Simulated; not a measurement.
## Au(111): dipole of the cell against applied field, fitted and tested on a withheld row

System: Au(111), 6 Au in the cell. Cell as run: a = 2.885, b = 2.885, c = 29.778 Å, angles 90.0, 90.0, 60.0°, 6 atoms. From the study “How Au(111) screens a field”.

Method: plane-wave DFT, r2SCAN, built-in PAW; screening of a field by a metal slab. The program's warnings: vacuum below Fermi and xc potential rough in thin density. The atoms are held at bulk positions with the tabulated experimental lattice constant.

The table, with one value held back:

```tsv
applied field (V/Å)	dipole of the cell (e·Å)
-0.2	-0.1181
-0.1	-0.0590
-0.05	-0.0295
0	0.0000
0.05	0.0295
0.1	0.0590
0.2	?
0.4	0.2362
```

Q: Fit the rows given and predict the dipole of the cell at applied field = 0.2 V/Å.

**Law.** In a weak field the induced dipole is proportional to the field, so the points should lie on a straight line whose intercept is the permanent dipole. In symbols, p = c0 + c1 F, with dipole of the cell in e·Å.

**Fit.** Least squares on 7 rows: the means are 0.0285714 for F and 0.0168714 for the value; the sums about the means are Sxx = 0.219286 and Sxy = 0.129476. So c1 = Sxy/Sxx = 0.590443 and c0 = 0.0168714 − c1 × 0.0285714 = 1.6287e-6.

```tsv
applied field (V/Å)	computed	fit	computed − fit
-0.2	-0.1181	-0.11809	-0.00001
-0.1	-0.0590	-0.05904	0.00004
-0.05	-0.0295	-0.02952	0.00002
0	0.0000	0.00000	0.00000
0.05	0.0295	0.02952	-0.00002
0.1	0.0590	0.05905	-0.00005
0.4	0.2362	0.23618	0.00002
```

The slope, 0.59 e Å²/V, is the response of the cell; times 14.40 eV Å it is a polarisability volume α of 8.5 Å³. Over the cell's area of 7.208 Å², 4πα/A = 14.8 Å, which in a slab model is d (1 − 1/ε).

**Prediction.** At applied field = 0.2 V/Å the law predicts 0.11809 e·Å. The computed value is 0.1181 e·Å, within one unit of its last digit of the prediction. The row lies between fitted rows, so this is an interpolation. The miss is of the size of the rounding of the printed values.

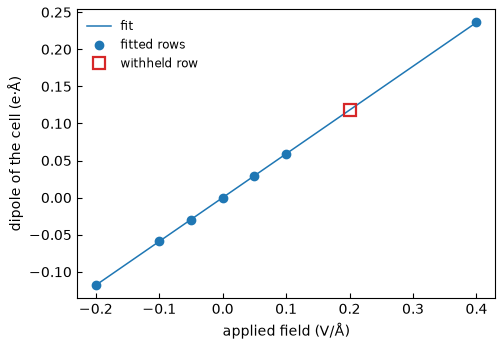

The rows, the fitted law and the withheld row.

Measured cost of this study's runs, whether or not they are used above (SCF, r2SCAN, Au, 6 atoms, k-mesh 24×24×1, cutoff 500 eV): 8 runs, 72 s to 2.5 min each, on 8 threads of Arm Neoverse N1, shared host.

[Logs are printed without paths, hosts, clocks, repeated set-up lines and the standing remarks that a program may print on its own settings, such as how far it seeks lower states.]

[Hosts, paths, dates, database ids (printed as entryN), source tags and the programs' standing remarks are cut or masked in the printed files.]

[Maps of the electrostatic potential energy from the program leave out the sawtooth potential of an applied field or a dipole correction, so their vacuum need not be flat; planar profiles and work functions include it.]
